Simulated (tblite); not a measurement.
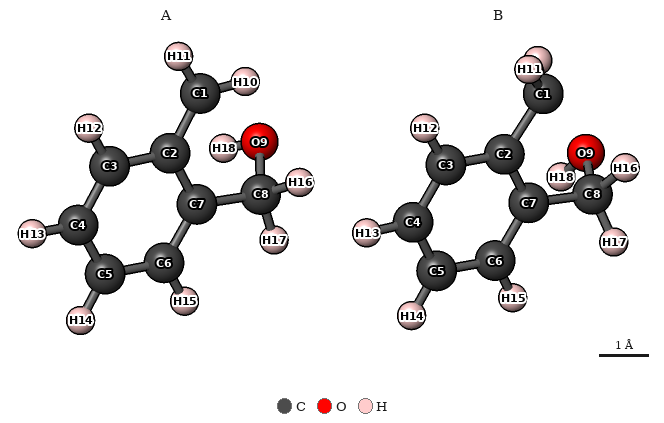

Two geometries of C8H9O (multiplicity 2), drawn at one scale. One is the start of a relaxation, the other its converged end. Style: ball-and-stick. Shown from a free direction.

Theory: GFN2-xTB geometry optimisation, gas phase in tblite. 

**Which geometry has the lower energy?**

Structure A is the relaxed one. The energy falls by 101.4 kJ/mol in 90 geometry steps. The largest move after the best rigid fit is that of H10, 0.94 Å. Largest moves by element: H 0.94 Å, O 0.29 Å, C 0.25 Å. Among the contacts that change: C1–C2 1.486 → 1.378 Å, C2–C3 1.373 → 1.425 Å, C8–H16 1.135 → 1.095 Å, O9–H18 1.002 → 0.963 Å. Bond angles that change, for instance: C2–C1–H10 110.6° → 122.1°, C2–C1–H11 110.6° → 120.4°, H10–C1–H11 111.0° → 117.5°. Groups turn about C7–C8 by about 20°.

Run time: the GFN2-xTB geometry optimisation behind this (18 atoms in its input) took 0.62 s (wall time) on one thread of Arm Neoverse V1, with a peak memory of 0.18 GiB. The host was shared with other jobs, which can slow a run.
